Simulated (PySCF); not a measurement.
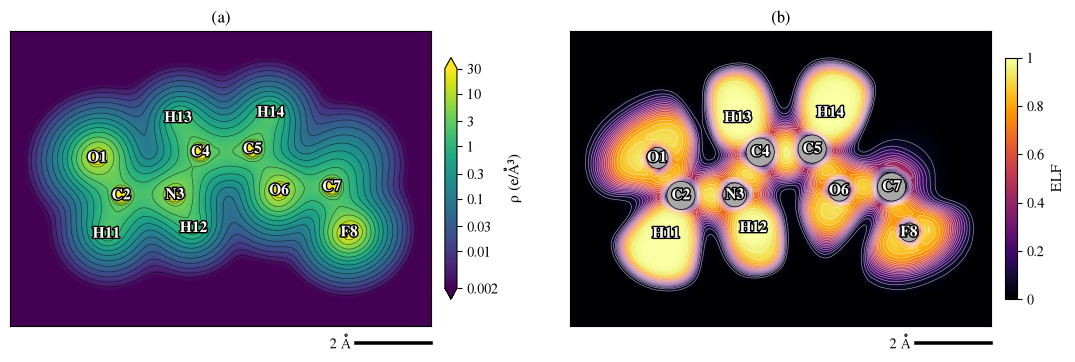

Figure 1: C4H4F3NO2 (SMILES O=CN[CH+][CH]OC(F)(F)F) (charge +1, doublet). (a) electron density; (b) ELF on the plane of atoms C2, N3 and H12. Grey discs cover the atomic cores in the ELF map.

Geometry: GFN2-xTB.

All numbers below come from UKS B3LYP, pcH-1 on C F H N O, non-relativistic, mean-field spin-orbit, GIAO in PySCF.

```
atom    x (Å)    y (Å)    z (Å)
   O   3.4516  -0.0565   1.1061
   C   3.0054  -0.0127   0.0131
   N   1.5876  -0.0100  -0.2146
   C   0.7249  -0.0334   0.7920
   C  -0.6561  -0.0185   0.6399
   O  -1.1850   0.0294  -0.5747
   C  -2.5751   0.0388  -0.7144
   F  -2.8362   0.0900  -1.9896
   F  -3.0881  -1.0525  -0.1816
   F  -3.0826   1.0871  -0.0969
   H   3.5625   0.0295  -0.9294
   H   1.2435   0.0261  -1.1744
   H   1.1538  -0.0690   1.7919
   H  -1.3070  -0.0488   1.5104
```

### What does the map show?

- Atoms in the plane: O, C, N, F and H.
- C–O (1.18 Å): ρ at the midpoint is about 3.5 e/Å³; the ELF peaks at about 0.85 between the atoms: a multiple bond.
- C–F (1.30 Å): ρ is about 2.6 e/Å³ halfway; the ELF peaks at about 0.85 between the atoms; a shared but strongly polarised pair.
- C–N (1.33 Å): ρ at the midpoint is about 2.5 e/Å³; the ELF peaks at about 0.90 between the atoms: a covalent bond.
- C–C (1.39 Å): the density is about 2.1 e/Å³ at the midpoint; the ELF peaks at about 0.95 between the atoms; localised, covalent bonding.
- N–H (1.02 Å): the density is about 3 e/Å³ at the midpoint; the ELF climbs to about 1 towards the hydrogen, as it does in any bond to H: a covalent bond by its length.
- The ELF also peaks beside F8, O6 and O1, away from the bonds: non-bonding electrons, paired or unpaired.

The PySCF run behind this (14 atoms in its input) took 1.7 min of wall time on one thread of Arm Neoverse V1, with a peak memory of 0.96 GiB. The host was shared with other jobs.
